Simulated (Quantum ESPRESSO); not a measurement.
# Band gap under strain: Cl-SiSi-Cl chair monolayer

Runs of a Cl-SiSi-Cl chair monolayer, by RPBE in Quantum ESPRESSO; each point is a run of its own.

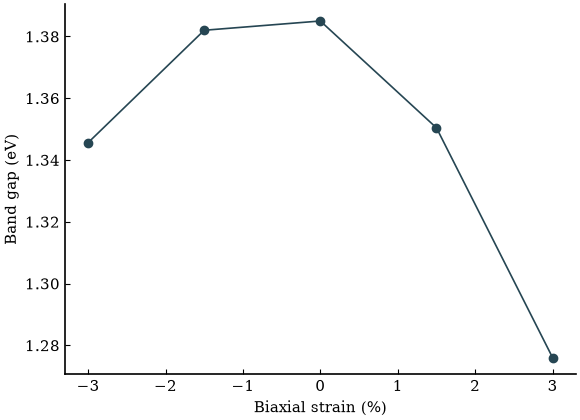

The gap is 1.39 eV in the starting cell, from which the strain counts, 1.35 eV at −3 % and 1.28 eV at +3 %. Among these cells the one at +1.5 % has the lowest energy, so the starting cell isn't quite the equilibrium of this functional. It is widest at 0 %. The gaps are taken between the mesh's k-points, so a finer mesh can make them a little smaller.

| Biaxial strain (%) | Band gap (eV) |
| --- | --- |
| −3 | 1.35 |
| −1.5 | 1.38 |
| 0 | 1.38 |
| 1.5 | 1.35 |
| 3 | 1.28 |

Values given without a source come from calculations.

Measured cost: 4.3 min on 2 MPI ranks of AMD EPYC 9R45 (Zen 5), shared host (Quantum ESPRESSO, whole script of 5 runs, RPBE, SiCl, k-mesh 12×12×1, cutoff 40 Ry).

[This study's Quantum ESPRESSO runs used version 7.5.]
